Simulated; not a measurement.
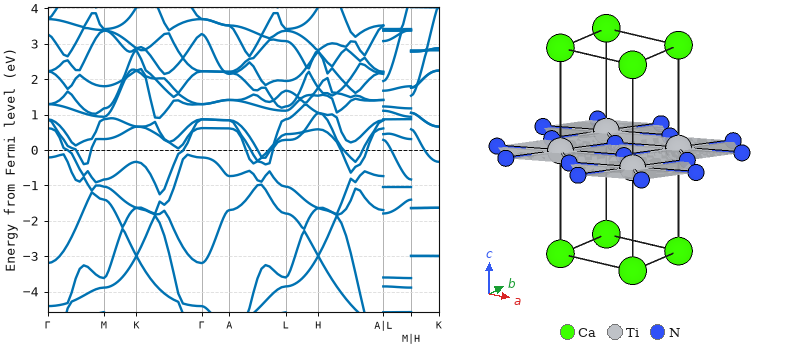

Band structure, beside the structure. Energies are counted from the Fermi level.

The input:

```
crystal:
  lattice:
    - [3.6577517366, 0.0, 0.0]
    - [-1.8288758683, 3.1677059246, 0.0]
    - [0.0, 0.0, 6.4315353325]
  atoms:
    - { symbol: Ca, position: [0.0, 0.0, 0.0] }
    - { symbol: Ti, position: [0.0, 0.0, 0.5] }
    - { symbol: "N", position: [0.3333333333, 0.6666666667, 0.5] }
    - { symbol: "N", position: [0.6666666667, 0.3333333333, 0.5] }
basis:
  ecutwfc: 420
kpoints:
  mp_grid: { grid: [12, 12, 8] }
  band_path:
    path:
      - [[0.0, 0.0, 0.0], [0.5, 0.0, 0.0], [0.33333333, 0.33333333, 0.0], [0.0, 0.0, 0.0], [0.0, 0.0, 0.5], [0.5, 0.0, 0.5], [0.33333333, 0.33333333, 0.5], [0.0, 0.0, 0.5]]
      - [[0.5, 0.0, 0.5], [0.5, 0.0, 0.0]]
      - [[0.33333333, 0.33333333, 0.5], [0.33333333, 0.33333333, 0.0]]
    npoints: 14
hamiltonian:
  xc: pbe
scf:
  occupations: { method: gaussian, width: 0.1 }
  n_extra_bands: 10
output:
  forces: true
  stress: true
  eigenvalues: true
  populations: true
  dos: { projected: true, de: 0.02, nscf_kmesh: { grid: [15, 15, 10] } }
  bader: true
  write_density: true
  write_potential: true
  elf: true
  volumetric_format: npy
```

Command:
```bash
dft run input.yaml --threads 1 --pin off --max-ram 2560MiB --backend cpu --events-out ev --progress --plain --runs-dir out
```

Is there a gap at the Fermi level?

Answer. A metal: 3 bands cross the Fermi level along this path.

On which lines of the path do bands cross the Fermi level?

Answer. Bands cross the Fermi level on Γ–M, K–Γ, A–L, H–A, L–M and H–K, and not on M–K, Γ–A and L–H.

Which levels at K lie nearest to the Fermi level?

Answer. At K the nearest levels lie 0.33 eV below and 0.66 eV above the Fermi level.

The structure is an invented one, so it need not be a known or stable phase.

Timing: the PBE single point behind this (4 atoms in its input) needed 84 s of wall time on one thread of Intel Xeon at 2.5 GHz (Skylake/Cascade Lake), with a peak memory of 0.5 GiB. The host was shared, and the program was a development build.
